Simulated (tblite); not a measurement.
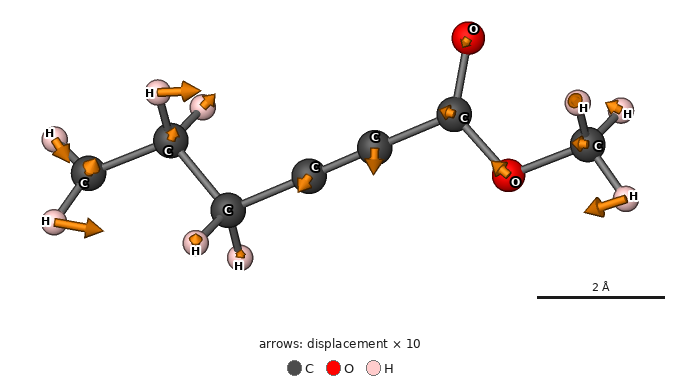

This is a relaxation of C₇H₉O₂ (multiplicity 2). The starting structure is drawn; orange arrows show the displacements, magnified 10 times. The two geometries are superimposed by the best rigid fit.

A ball-and-stick model, seen at a tilt.

All numbers below come from GFN2-xTB geometry optimisation, gas phase in tblite. 

Q: Atoms of which element are displaced furthest, and by how much?

A: Hydrogen: up to 0.081 Å, against 0.045 Å for carbon.

Q: What happened in the run?

A: An H atom moves most after the best rigid fit: 0.081 Å. By element the largest moves are H 0.081 Å, C 0.045 Å, O 0.039 Å. Some distances before and after: C–H 1.095 → 1.071 Å, C–O 1.225 → 1.205 Å, C–C 1.462 → 1.441 Å, C–O 1.357 → 1.343 Å. Among the angles between lasting bonds that change: C–C–O 121.3° → 124.6°, C–C–H 108.0° → 110.6°, C–C–H 109.6° → 107.5°. The energy falls by 8.88 kJ/mol in 25 geometry steps. The run took 0.17 s on 1 thread of Intel(R) Xeon(R) Platinum 8488C, with other jobs on the host.
